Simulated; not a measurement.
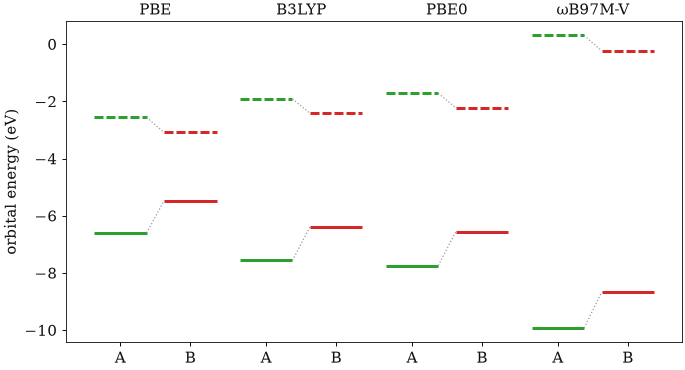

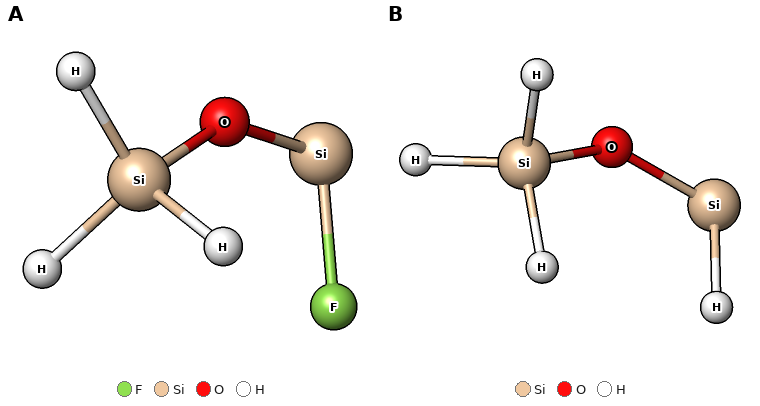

One change: A, Si₂H₃OF (SMILES F[Si]O[SiH3]), becomes B, Si₂H₄O (SMILES [SiH]O[SiH3]). F on Si is replaced by H. HOMO (solid) and LUMO (dashed) computed in def2-TZVPP at PBE0-D4/def2-TZVP geometries, both minima by their frequencies, gas phase. Empty levels above zero depend strongly on the basis.

**What does the change do to HOMO and LUMO?**

PBE: the HOMO rises by 1.12 eV, the LUMO falls by 0.53 eV, and the separation goes from 4.04 to 2.38 eV. B3LYP: the HOMO rises by 1.17 eV, the LUMO falls by 0.50 eV, and the separation goes from 5.64 to 3.98 eV. PBE0: the HOMO rises by 1.18 eV, the LUMO falls by 0.51 eV, and the separation goes from 6.02 to 4.33 eV. ωB97M-V: the HOMO rises by 1.25 eV, the LUMO falls by 0.53 eV, and the separation goes from 10.22 to 8.44 eV.

**Do the functionals agree on the effect?**

They agree on the direction for both levels; the HOMO shift lies between 1.12 and 1.25 eV and the LUMO shift between −0.53 and −0.50 eV, while the separations themselves differ by up to 6.2 eV between functionals.

Caveats: one conformer of each flexible molecule.
